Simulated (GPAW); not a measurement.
# Where the electrons go in Sc₂C

Sc₂C, trigonal, space group P3̄m1 (No. 164), a = 3.327 Å and c = 5.663 Å. Plotted is the PBE density from GPAW (a 550 eV cutoff and 8 × 8 × 4 k-points) minus the superposed densities of free spherical atoms, in a plane that holds the shortest Sc–C distance. The cell and the atoms were relaxed with PBE first. Green marks more electrons than in the free atoms, pink fewer; grey discs hide the 0.65 Å about each nucleus in or near the plane.

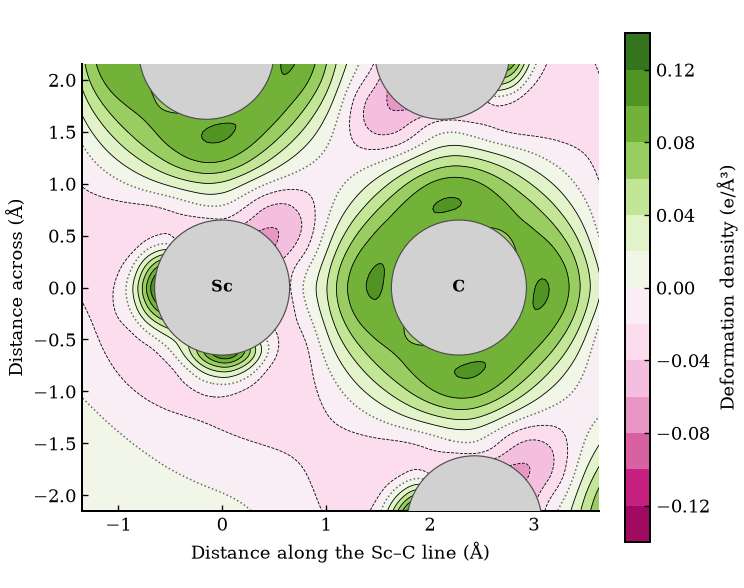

**Does electron density gather or thin out halfway between Sc and C?** It gathers: the map stands at 0.072 e/Å³ there.

**Is the peak on the line between them nearer to Sc or to C?** Nearer to C.

Summed over the region nearest to each atom, the charges are C −0.62 e and Sc +0.31 e (positive: electrons lost). Charges counted in this way are much smaller than oxidation numbers. The run says nothing on whether this crystal structure is the stable one.

Unless a measurement is named, the values are calculated.

Measured cost: 11 s on 4 MPI ranks of Arm Neoverse V1, shared host (GPAW, SCF and density, PBE, Sc2C, 3 atoms, k-mesh 8×8×4, cutoff 550 eV).
